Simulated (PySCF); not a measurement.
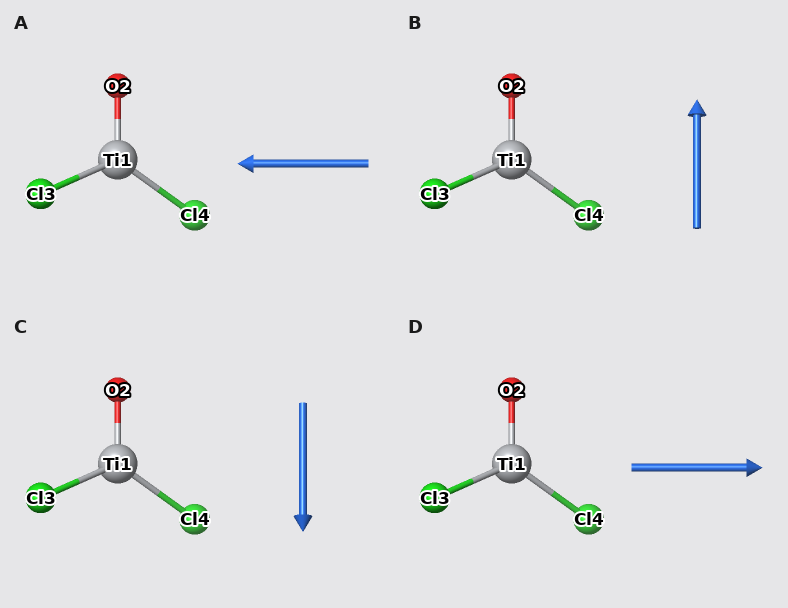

The same molecule four times, each with an arrow. The species is neutral and a spin singlet. The geometry was computed by an optimisation with PBE0/def2-TZVP. Method: RKS-based PBE0, Ti def2-TZVP, O def2-TZVP, Cl def2-TZVP; non-relativistic; density fitting (PySCF 2.14.0).

### Which arrow points along the dipole moment, from the negative to the positive end?

C. The dipole moment is 0.67 D; it points from the side of O2 to the side of Cl3, Cl4 (the outermost atoms at the two ends).

The search tried a few shapes and spins; others may lie lower.

Run time: the PySCF run behind this (4 atoms in its input) took 76 s of wall time on 4 threads of Arm Neoverse V1. The host was shared with other jobs.
